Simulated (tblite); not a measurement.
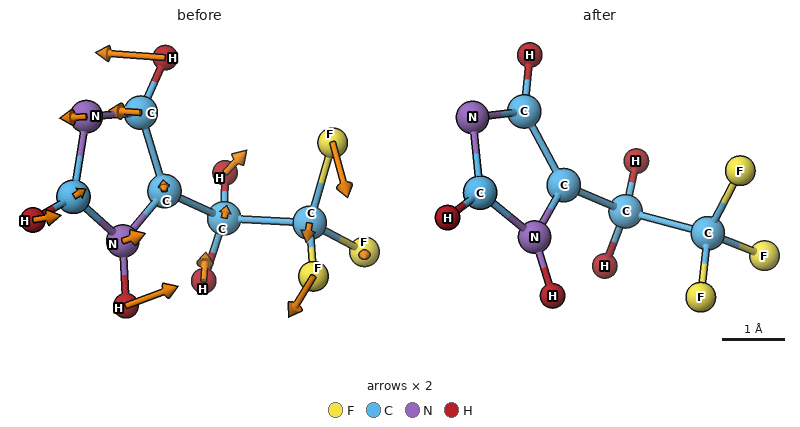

The structure of C5H5F3N2 before (left) and after (right) a relaxation, at one scale. The orange arrows give the displacements, 2 times their true length.

A ball-and-stick model, seen at a tilt.

All numbers below come from tblite 0.8.0, GFN2-xTB geometry optimisation, gas phase. 

> What changed between the two?

The atom that moves furthest after the best rigid fit is an H atom (0.60 Å). Largest moves by element: H 0.60 Å, F 0.55 Å, C 0.31 Å, N 0.24 Å. Near-neighbour distances that change, for instance: C–F 1.414 → 1.336 Å, C–N 1.360 → 1.301 Å, C–F 1.395 → 1.341 Å, H–N 1.050 → 1.007 Å. Among the angles between lasting bonds that change: N–C–H 129.1° → 121.1°, N–C–N 105.0° → 111.9°, C–C–H 122.6° → 128.7°. Groups turn about C–C by about 25°. After 91 geometry steps the energy has fallen by 61.6 kJ/mol. The run took 0.45 s on 1 thread of Arm Neoverse V2 (shared host).
